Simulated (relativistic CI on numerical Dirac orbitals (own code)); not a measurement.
```
atom Ni  Z=28  charge=3  electrons=25
nucleus A=58  rms_radius_fm=3.7757
hamiltonian dirac-coulomb  breit=on  qed=on  c_scale=1
orbitals kli  potential=per-configuration
slater_scale 1
correlation none
mixing on
configurations
  [Ar] 3d7
  [Ne] 3s2 3p5 3d8
end
absorption M2,3 T=80 lorentz=0.48 gauss=0.3
crystal_field Oh 10Dq=19700
```

Multiplet model: relativistic Dirac–Coulomb–Breit theory, one configuration a step, Slater integrals scaled by 1, 80 K, Voigt broadening (Lorentzian 0.48 eV, Gaussian 0.3 eV full widths), computed with a radial Dirac CI code. Dichroism is for the ground state at zero temperature, magnetised by an exchange field of 10 meV on Sz.

The M₂,₃ X-ray absorption spectrum that results, with the strongest transitions as sticks:

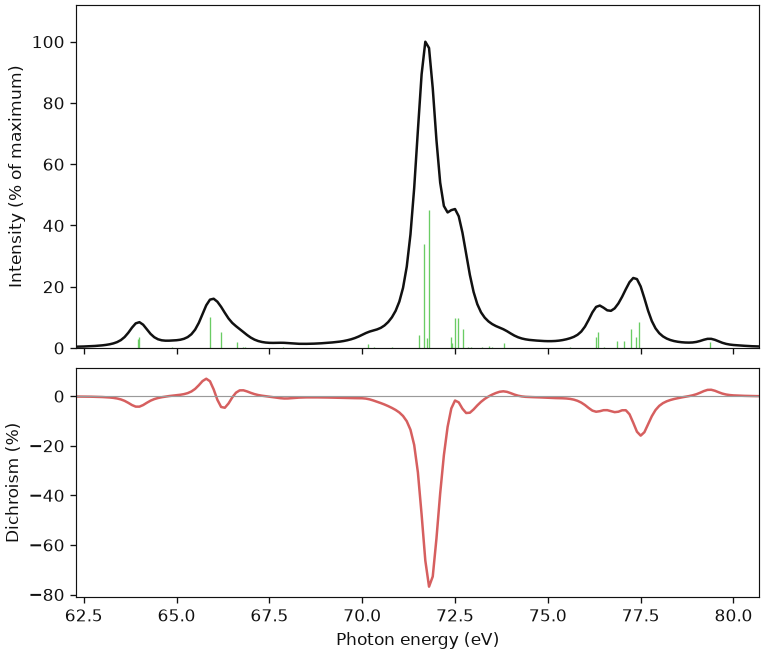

The main maxima lie at 64.0 eV (8), 66.0 eV (16), 71.7 eV (100), 72.5 eV (45), 76.4 eV (14) and 77.3 eV (23), heights in % of the largest; the centroid is at 72.1 eV. The ground state has S = 1.50. The circular dichroism (Δm = −1 less Δm = +1) is largest at 71.8 eV, −77 % of the isotropic maximum. The magnetised ground state has ⟨Lz⟩ = −0.75 and ⟨Sz⟩ = −1.00.

Caveat: free-ion energies, so absolute edge positions are off by a few eV from solids; core and valence shell share one n, so the strongest features autoionise and are far broader and can lie several eV off in experiment.
